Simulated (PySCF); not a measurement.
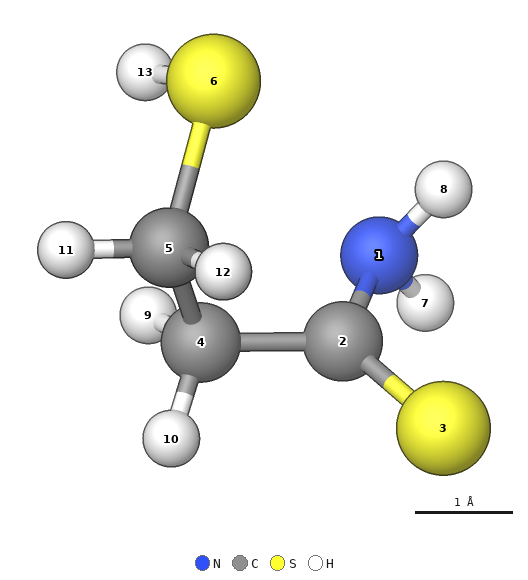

Figure 1. The input geometry (ball-and-stick view, seen at a tilt; atoms are numbered from 1 in the order of the input).

C$_{3}$H$_{7}$NS$_{2}$: saddle-point search

System: C$_{3}$H$_{7}$NS$_{2}$.
Method: PBE0-D3(BJ)/def2-SVP saddle search from the GFN2-xTB point and Hessian, gas phase (PySCF 2.14.0).

The program's output
```
step      E/eV     max force
  0    -26362.14462   0.7806
  1    -26362.19336   0.2485
  2    -26362.19878   0.2637
  3    -26362.19971   0.2365
  4    -26362.20133   0.0733
  5    -26362.20153   0.1090
  6    -26362.20090   0.1852
  7    -26362.20178   0.0656
  8    -26362.20184   0.0244
  9    -26362.20186   0.0062
```

Trajectory as extended XYZ (Å, eV, eV/Å), 10 frames, from step=0 to step=9
```
13
Properties=species:S:1:pos:R:3:forces:R:3 step=0 energy=-26362.14462
N    -1.1612   -0.4892    1.3239   -0.2490  -0.7390  -0.0060
C    -0.6506    0.6650    0.7002    0.0150   0.3750   0.0810
S    -0.3573    2.0711    1.4660    0.0510   0.1140   0.0390
C    -0.3246    0.4820   -0.7495    0.4320   0.1620   0.0940
C     1.1453    0.0881   -0.9196   -0.4330  -0.6300   0.1580
S     1.5844   -1.4642   -0.0677    0.5930   0.3270   0.2720
H    -2.0786   -0.3089    1.7237   -0.1060   0.1560   0.0880
H    -0.5643   -0.7622    2.1027    0.0670   0.0860   0.0580
H    -0.9646   -0.2990   -1.1649   -0.1970  -0.1960  -0.1390
H    -0.4822    1.4190   -1.2868   -0.0700   0.2530  -0.1640
H     1.3866   -0.0251   -1.9763    0.1010   0.1170  -0.3500
H     1.7952    0.8443   -0.4796    0.1820   0.2900   0.0810
H     0.6719   -2.2210   -0.6721   -0.3840  -0.3150  -0.2100
13
Properties=species:S:1:pos:R:3:forces:R:3 step=1 energy=-26362.19336
N    -1.2116   -0.5120    1.3150   -0.0780  -0.2310  -0.0480
C    -0.6437    0.6455    0.7138    0.0090   0.1130   0.1000
S    -0.3077    2.0268    1.5089    0.0290  -0.0050   0.0060
C    -0.3135    0.4806   -0.7419    0.1130   0.0120  -0.0060
C     1.1485    0.0817   -0.9507   -0.0240  -0.1490   0.0570
S     1.6768   -1.4355   -0.0895   -0.1320  -0.0080  -0.0340
H    -2.1229   -0.2713    1.7105    0.0530   0.0360   0.0090
H    -0.6338   -0.7763    2.1147   -0.0180   0.0620   0.0190
H    -0.9724   -0.2888   -1.1687   -0.0500  -0.0390  -0.0370
H    -0.4739    1.4317   -1.2670   -0.0210   0.0620  -0.0470
H     1.3587   -0.0190   -2.0238    0.0090   0.0380  -0.0760
H     1.8047    0.8665   -0.5470    0.0060   0.0540  -0.0100
H     0.6908   -2.2298   -0.5743    0.1050   0.0550   0.0660
13
Properties=species:S:1:pos:R:3:forces:R:3 step=2 energy=-26362.19878
N    -1.2430   -0.5349    1.2813   -0.2020   0.1440   0.0600
C    -0.6371    0.6315    0.7169    0.0270   0.0240   0.0270
S    -0.2637    1.9797    1.5544   -0.0320  -0.0990  -0.0680
C    -0.3128    0.4968   -0.7479   -0.0070   0.0220  -0.0040
C     1.1421    0.0804   -0.9710   -0.0280   0.0150   0.0780
S     1.6743   -1.3825   -0.0228    0.2020   0.1690   0.0140
H    -2.1237   -0.2430    1.7231    0.1850  -0.0630  -0.0680
H    -0.6584   -0.8288    2.0665    0.0200  -0.0170  -0.0050
H    -0.9892   -0.2534   -1.1881    0.0140   0.0120   0.0160
H    -0.4658    1.4627   -1.2534   -0.0100  -0.0040  -0.0010
H     1.3283   -0.0680   -2.0461    0.0270  -0.0190   0.0350
H     1.8059    0.8909   -0.6229   -0.0430  -0.0960  -0.0120
H     0.7431   -2.2315   -0.4899   -0.1520  -0.0890  -0.0720
13
Properties=species:S:1:pos:R:3:forces:R:3 step=3 energy=-26362.19971
N    -1.2358   -0.5451    1.2667    0.0500  -0.0020  -0.0100
C    -0.6326    0.6262    0.7128    0.0160   0.0390  -0.0030
S    -0.2504    1.9625    1.5629   -0.0270  -0.0650  -0.0480
C    -0.3134    0.5048   -0.7544   -0.0050   0.0250   0.0290
C     1.1397    0.0848   -0.9772    0.0080  -0.0240   0.0120
S     1.6874   -1.3651   -0.0190   -0.1500  -0.1220  -0.0860
H    -2.1144   -0.2691    1.7078   -0.0530   0.0290   0.0300
H    -0.6488   -0.8454    2.0480    0.0060  -0.0050  -0.0090
H    -0.9924   -0.2389   -1.2004    0.0090   0.0000   0.0130
H    -0.4629    1.4756   -1.2518   -0.0030  -0.0120   0.0020
H     1.3247   -0.0763   -2.0507    0.0060  -0.0010   0.0280
H     1.8053    0.8953   -0.6388   -0.0170  -0.0290  -0.0030
H     0.6935   -2.2092   -0.4060    0.1610   0.1670   0.0460
13
Properties=species:S:1:pos:R:3:forces:R:3 step=4 energy=-26362.20133
N    -1.2331   -0.5442    1.2720    0.0140   0.0010  -0.0030
C    -0.6312    0.6249    0.7125   -0.0030   0.0100   0.0030
S    -0.2465    1.9624    1.5565   -0.0050  -0.0100  -0.0040
C    -0.3137    0.4998   -0.7534    0.0040   0.0010   0.0110
C     1.1412    0.0840   -0.9734    0.0060   0.0070   0.0000
S     1.6835   -1.3720   -0.0255    0.0430   0.0390  -0.0040
H    -2.1173   -0.2682    1.7042   -0.0170   0.0090   0.0050
H    -0.6504   -0.8357    2.0598    0.0000   0.0030   0.0020
H    -0.9889   -0.2494   -1.1952   -0.0010  -0.0070  -0.0010
H    -0.4681    1.4668   -1.2553   -0.0010   0.0040  -0.0030
H     1.3309   -0.0711   -2.0461    0.0030   0.0000  -0.0020
H     1.8035    0.8934   -0.6293   -0.0010   0.0020   0.0060
H     0.6901   -2.1908   -0.4268   -0.0420  -0.0590  -0.0110
13
Properties=species:S:1:pos:R:3:forces:R:3 step=5 energy=-26362.20153
N    -1.2367   -0.5409    1.2756   -0.0520   0.0220   0.0120
C    -0.6328    0.6257    0.7130   -0.0050  -0.0140  -0.0060
S    -0.2556    1.9674    1.5525    0.0020   0.0190   0.0080
C    -0.3116    0.4961   -0.7516    0.0060  -0.0020  -0.0050
C     1.1441    0.0853   -0.9732   -0.0170  -0.0110  -0.0050
S     1.6895   -1.3778   -0.0399   -0.0760  -0.0770  -0.0130
H    -2.1182   -0.2580    1.7126    0.0500  -0.0140  -0.0090
H    -0.6517   -0.8347    2.0608    0.0020  -0.0050  -0.0010
H    -0.9844   -0.2566   -1.1913    0.0000  -0.0020  -0.0020
H    -0.4697    1.4613   -1.2564    0.0000  -0.0010   0.0000
H     1.3354   -0.0600   -2.0468   -0.0010   0.0060  -0.0110
H     1.8044    0.8920   -0.6205    0.0100   0.0170   0.0060
H     0.6873   -2.1999   -0.4348    0.0800   0.0610   0.0250
13
Properties=species:S:1:pos:R:3:forces:R:3 step=6 energy=-26362.20090
N    -1.2439   -0.5270    1.2870    0.1590  -0.0800  -0.0510
C    -0.6372    0.6328    0.7159    0.0120   0.0340   0.0210
S    -0.2526    1.9800    1.5474   -0.0120  -0.0470  -0.0330
C    -0.3144    0.4914   -0.7479   -0.0200   0.0060   0.0070
C     1.1417    0.0826   -0.9680    0.0170  -0.0130   0.0030
S     1.6878   -1.3907   -0.0480    0.0380   0.0470   0.0190
H    -2.1257   -0.2505    1.7155   -0.1390   0.0730   0.0630
H    -0.6616   -0.8153    2.0768   -0.0070   0.0010  -0.0190
H    -0.9854   -0.2658   -1.1829   -0.0010   0.0060   0.0030
H    -0.4736    1.4531   -1.2593    0.0000  -0.0040  -0.0010
H     1.3372   -0.0479   -2.0435    0.0000  -0.0060   0.0180
H     1.8008    0.8866   -0.6032   -0.0110  -0.0170  -0.0060
H     0.7270   -2.2293   -0.4898   -0.0390  -0.0020  -0.0240
13
Properties=species:S:1:pos:R:3:forces:R:3 step=7 energy=-26362.20178
N    -1.2435   -0.5352    1.2806   -0.0510   0.0360   0.0200
C    -0.6327    0.6262    0.7144    0.0000   0.0020   0.0070
S    -0.2414    1.9669    1.5508   -0.0050  -0.0130  -0.0050
C    -0.3148    0.4917   -0.7506    0.0080   0.0020   0.0050
C     1.1424    0.0853   -0.9707   -0.0070  -0.0100  -0.0030
S     1.6908   -1.3796   -0.0415   -0.0240  -0.0240   0.0010
H    -2.1252   -0.2457    1.7135    0.0530  -0.0220  -0.0190
H    -0.6628   -0.8271    2.0698    0.0000   0.0000  -0.0010
H    -0.9858   -0.2643   -1.1869   -0.0020  -0.0050  -0.0030
H    -0.4756    1.4547   -1.2586   -0.0010   0.0010  -0.0010
H     1.3373   -0.0543   -2.0443    0.0000   0.0020  -0.0110
H     1.7991    0.8928   -0.6124    0.0070   0.0120   0.0020
H     0.7120   -2.2114   -0.4641    0.0220   0.0190   0.0070
13
Properties=species:S:1:pos:R:3:forces:R:3 step=8 energy=-26362.20184
N    -1.2431   -0.5336    1.2820    0.0180  -0.0130  -0.0100
C    -0.6332    0.6273    0.7151   -0.0040  -0.0050  -0.0040
S    -0.2443    1.9685    1.5507    0.0040   0.0090   0.0050
C    -0.3142    0.4920   -0.7497   -0.0020  -0.0010  -0.0040
C     1.1426    0.0844   -0.9706    0.0000   0.0050   0.0010
S     1.6890   -1.3811   -0.0408    0.0020   0.0000   0.0020
H    -2.1252   -0.2487    1.7125   -0.0170   0.0110   0.0090
H    -0.6627   -0.8243    2.0718    0.0010  -0.0010  -0.0010
H    -0.9855   -0.2641   -1.1860    0.0010   0.0020   0.0010
H    -0.4748    1.4550   -1.2580    0.0000  -0.0010   0.0000
H     1.3367   -0.0550   -2.0448    0.0000   0.0000   0.0030
H     1.8004    0.8920   -0.6130   -0.0030  -0.0050  -0.0010
H     0.7142   -2.2127   -0.4692    0.0000   0.0010   0.0000
13
Properties=species:S:1:pos:R:3:forces:R:3 step=9 energy=-26362.20186
N    -1.2444   -0.5333    1.2819   -0.0030   0.0030   0.0010
C    -0.6331    0.6269    0.7150    0.0030   0.0030   0.0030
S    -0.2400    1.9671    1.5510   -0.0020  -0.0050  -0.0030
C    -0.3150    0.4914   -0.7500    0.0000   0.0000   0.0010
C     1.1422    0.0849   -0.9702    0.0000  -0.0010   0.0000
S     1.6895   -1.3802   -0.0403   -0.0020  -0.0020   0.0000
H    -2.1263   -0.2460    1.7128    0.0030   0.0000  -0.0010
H    -0.6644   -0.8243    2.0719    0.0000   0.0000   0.0000
H    -0.9857   -0.2654   -1.1857   -0.0010  -0.0010  -0.0010
H    -0.4763    1.4540   -1.2588    0.0000   0.0000  -0.0010
H     1.3371   -0.0544   -2.0442    0.0000   0.0000   0.0000
H     1.7991    0.8928   -0.6121    0.0000   0.0010   0.0000
H     0.7171   -2.2134   -0.4714    0.0020   0.0020   0.0010
```

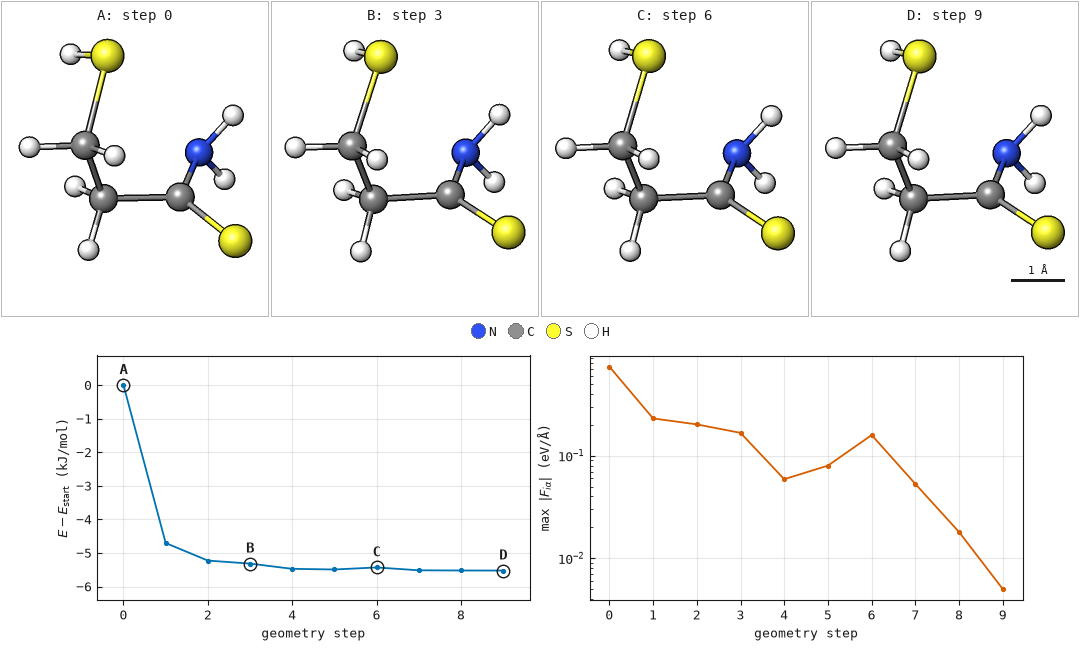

Figure 2. Frames of the saddle-point search (ball-and-stick view, seen at a tilt) above the curves, on which the letters mark them (steps are counted from 0).

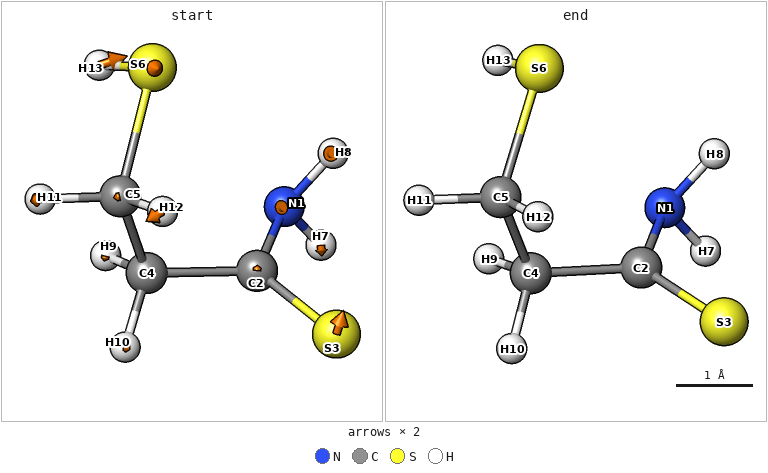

Figure 3. Before (left) and after (right) the saddle-point search, at one scale (ball-and-stick view, seen at a tilt). The orange arrows give the displacements, magnified 2 times. The largest move after the best rigid fit is that of H13, 0.21 Å. By element the largest moves are H 0.21 Å, S 0.18 Å, N 0.10 Å, C 0.05 Å. Among the contacts that change: N1–C2 1.408 → 1.429 Å, S6–H13 1.331 → 1.351 Å, C4–H10 1.092 → 1.101 Å, C2–C4 1.497 → 1.505 Å. Among the angles that change: C2–N1–H8 110.2° → 107.2°, C2–N1–H7 110.9° → 107.9°. Over 9 geometry steps the energy falls by 5.52 kJ/mol. Largest force component: 0.74 eV/Å at the start, 0.005 eV/Å at the end. (Atoms are counted from 1 in the order of the input.)

This output came from the following input.

Input file
```
{"job": {"xc": "PBE0", "basis": "def2-SVP", "kind": "refine"}, "charge": 0, "multiplicity": 1}
N     -1.161173    -0.489176     1.323895
C     -0.650635     0.664985     0.700214
S     -0.357311     2.071143     1.465972
C     -0.324565     0.481974    -0.749490
C      1.145278     0.088142    -0.919645
S      1.584421    -1.464227    -0.067714
H     -2.078642    -0.308851     1.723735
H     -0.564286    -0.762206     2.102657
H     -0.964649    -0.299010    -1.164865
H     -0.482200     1.419039    -1.286775
H      1.386608    -0.025124    -1.976315
H      1.795225     0.844336    -0.479592
H      0.671931    -2.221025    -0.672078
```

The first line tells a small driver script what to run in PySCF; the rest is the geometry in Å.

Run as:
```bash
OMP_NUM_THREADS=1 python <driver script> task.json out
```

Key numbers

```tsv
quantity	value
outcome	converged
total energy	−968.793057 hartree
hardware	1 CPU thread, shared host
wall time	2.5 min
peak memory	0.6 GiB
```

Hardware used: one thread of Arm Neoverse N1. The machine was shared with other jobs.
